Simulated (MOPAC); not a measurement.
**PM6-D3H4X (COSMO ε = 40, solvent radius 0.5 angstrom, surface segments 252) run of SnCl2F2 (SMILES [F][Sn]([F])([Cl])[Cl])**

What is the vertical ionisation energy of SnCl2F2 at PM6-D3H4X (COSMO ε = 40, solvent radius 0.5 angstrom, surface segments 252)? 

Program for the calculation: MOPAC 23.2.5.

5 further runs of the same task are left out: 3 that didn't finish, 2 set aside as unsound or not needed.

## 1. The system as given

SnCl2F2 has 5 atoms, charge 0, and is taken as a singlet. As SMILES, `[F][Sn]([F])([Cl])[Cl]`. The shape is that of a PBE0-D4/def2-TZVP optimisation.

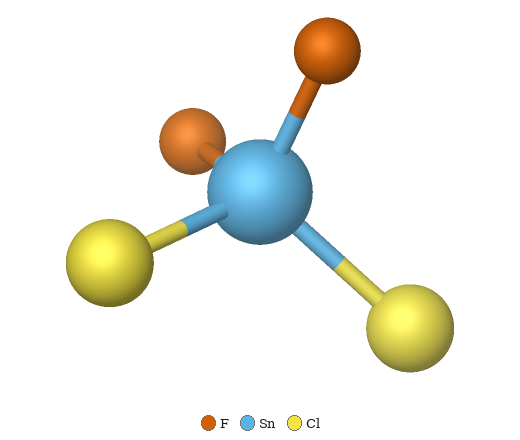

The structure, seen from a chosen angle (fluorine orange, tin blue, chlorine yellow).

## 2. Energy and gradient at PM6-D3H4X (COSMO ε = 40, solvent radius 0.5 angstrom, surface segments 252)

mol.mop reads:

```
PM6-D3H4X EPS=40 RSOLV=0.5 1SCF GRADIENTS NSPA=252 AUX(PRECISION=6) T=10M THREADS=1
Cl2F2Sn gradient
[F][Sn]([F])([Cl])[Cl]
F     0.000000  0    0.000000  0    0.000000  0   0   0   0
Sn    1.886624  1    0.000000  0    0.000000  0   1   0   0
F     1.886759  1  105.488200  1    0.000000  0   2   1   0
Cl    2.270578  1  109.251080  1  117.329400  1   2   1   3
Cl    2.270534  1  109.251580  1 -117.330350  1   2   1   3
```

Started as:

```console
mopac mol.mop
```

mol.out:

```text
MOPAC v23.2.5
PM6-D3H4X CALCULATION RESULTS
[...]
           Empirical Formula: F2 Sn Cl2  =     5 atoms
      MOLECULAR POINT GROUP   :   C2v
[...]
     SCF FIELD WAS ACHIEVED
[...]
          FINAL HEAT OF FORMATION =       -186.55195 KCAL/MOL =    -780.53334 KJ/MOL
          VAN DER WAALS AREA      =        135.61 SQUARE ANGSTROMS
          DIELECTRIC ENERGY       =         -0.47275 EV
          COSMO AREA              =        135.61 SQUARE ANGSTROMS
          COSMO VOLUME            =        123.00 CUBIC ANGSTROMS
          GRADIENT NORM           =         69.96939          =       31.29126 PER ATOM
          IONIZATION POTENTIAL    =         12.083268 EV
          HOMO LUMO ENERGIES (EV) =        -12.083 -2.062
          NO. OF FILLED LEVELS    =         16
          MOLECULAR WEIGHT        =        227.5928         POINT GROUP:  C2v
[...]
                             CARTESIAN COORDINATES
   1    F        0.000000000     0.000000000     0.000000000
   2   Sn        1.886624000     0.000000000     0.000000000
   3    F        2.390463957     1.818242234     0.000000000
   4   Cl        2.635252732    -0.984144746     1.904347288
   5   Cl        2.635256931    -0.984154250    -1.904288264
           Empirical Formula: F2 Sn Cl2  =     5 atoms
      MOLECULAR POINT GROUP   :   C2v
[...]
              NET ATOMIC CHARGES AND DIPOLE CONTRIBUTIONS
  ATOM NO.   TYPE          CHARGE      No. of ELECS.   s-Pop       p-Pop       d-Pop
    1          F          -0.551859        7.5519     1.97142     5.58044
    2         Sn           1.941401        2.0586     0.91441     1.14419
    3          F          -0.551817        7.5518     1.97144     5.58038
    4         Cl          -0.418898        7.4189     1.99652     5.42019     0.00219
    5         Cl          -0.418826        7.4188     1.99652     5.42012     0.00219
 DIPOLE           X         Y         Z       TOTAL
 POINT-CHG.     0.653    -0.859    -0.001     1.079
 HYBRID        -0.043     0.056     0.001     0.071
 SUM            0.610    -0.803    -0.000     1.008
[...]
 * JOB ENDED NORMALLY *
[...]
```

It took 0.1 s on 1 thread of Arm Neoverse N1, shared host.

## 3. The doublet cation

job.mop reads:

```
1SCF CHARGE=1 GRADIENTS EPS=40 NSPA=252 RSOLV=0.5 PM6-D3H4X THREADS=1 AUX(PRECISION=6)
Cl2F2Sn charge 1

F     0.000000  0    0.000000  0    0.000000  0   0   0   0
Sn    1.886624  1    0.000000  0    0.000000  0   1   0   0
F     1.886759  1  105.488200  1    0.000000  0   2   1   0
Cl    2.270578  1  109.251080  1  117.329400  1   2   1   3
Cl    2.270534  1  109.251580  1 -117.330350  1   2   1   3
```

Started as:

```console
mopac job.mop
```

job.out:

```text
MOPAC v23.2.5
PM6-D3H4X CALCULATION RESULTS
[...]
           Empirical Formula: F2 Sn Cl2  =     5 atoms
      MOLECULAR POINT GROUP   :   C2v
[...]
     SCF FIELD WAS ACHIEVED
[...]
          FINAL HEAT OF FORMATION =         19.62287 KCAL/MOL =      82.10210 KJ/MOL
          VAN DER WAALS AREA      =        135.61 SQUARE ANGSTROMS
          DIELECTRIC ENERGY       =         -3.87132 EV
          COSMO AREA              =        135.61 SQUARE ANGSTROMS
          COSMO VOLUME            =        123.00 CUBIC ANGSTROMS
          GRADIENT NORM           =         82.26081          =       36.78815 PER ATOM
          IONIZATION POTENTIAL    =         12.341736 EV
          ALPHA SOMO LUMO (EV)    =        -12.369 -2.797
          BETA  SOMO LUMO (EV)    =        -12.342 -5.720
          NO. OF ALPHA ELECTRONS  =         16
          NO. OF BETA  ELECTRONS  =         15
          MOLECULAR WEIGHT        =        227.5928         POINT GROUP:  C2v
[...]
                             CARTESIAN COORDINATES
   1    F        0.000000000     0.000000000     0.000000000
   2   Sn        1.886624000     0.000000000     0.000000000
   3    F        2.390463957     1.818242234     0.000000000
   4   Cl        2.635252732    -0.984144746     1.904347288
   5   Cl        2.635256931    -0.984154250    -1.904288264
           Empirical Formula: F2 Sn Cl2  =     5 atoms
      MOLECULAR POINT GROUP   :   C2v
[...]
              NET ATOMIC CHARGES AND DIPOLE CONTRIBUTIONS
  ATOM NO.   TYPE          CHARGE      No. of ELECS.   s-Pop       p-Pop       d-Pop
    1          F          -0.522464        7.5225     1.97196     5.55050
    2         Sn           1.908615        2.0914     0.93064     1.16075
    3          F          -0.522371        7.5224     1.97198     5.55039
    4         Cl           0.499848        6.5002     1.99616     4.50114     0.00285
    5         Cl          -0.363628        7.3636     1.99682     5.36402     0.00278
 DIPOLE           X         Y         Z       TOTAL
 POINT-CHG.     3.394    -4.462     7.898     9.686
 HYBRID        -0.003     0.003     0.062     0.062
 SUM            3.391    -4.459     7.960     9.733
[...]
                    (S**2)  =    0.752098
[...]
 * JOB ENDED NORMALLY *
[...]
```

Run time: 0.14 s. Hardware: 1 thread of Arm Neoverse N1, shared host.

## 4. Results

Level: PM6-D3H4X (COSMO ε = 40, solvent radius 0.5 angstrom, surface segments 252).

| quantity | value |
| --- | --- |
| singlet SnCl2F2: dipole moment | 1.01 D |
| singlet SnCl2F2: HOMO energy | -12.08 eV |
| singlet SnCl2F2: LUMO energy | -2.06 eV |
| singlet SnCl2F2: HOMO–LUMO gap | 10.02 eV |
| singlet SnCl2F2: heat of formation | -186.6 kcal/mol |
| doublet cation: HOMO energy (over α and β) | -12.34 eV |
| doublet cation: LUMO energy (over α and β) | -5.72 eV |
| doublet cation: heat of formation | 19.6 kcal/mol |
| doublet cation: ⟨S²⟩ | 0.752 |
| vertical ionisation energy (to the doublet cation) | 8.941 eV |

What this shows: The vertical ionisation energy comes to 8.94 eV (863 kJ/mol). The continuum is in equilibrium with both charges, so this lies below a true vertical value in solution, where the slow polarisation stays frozen.
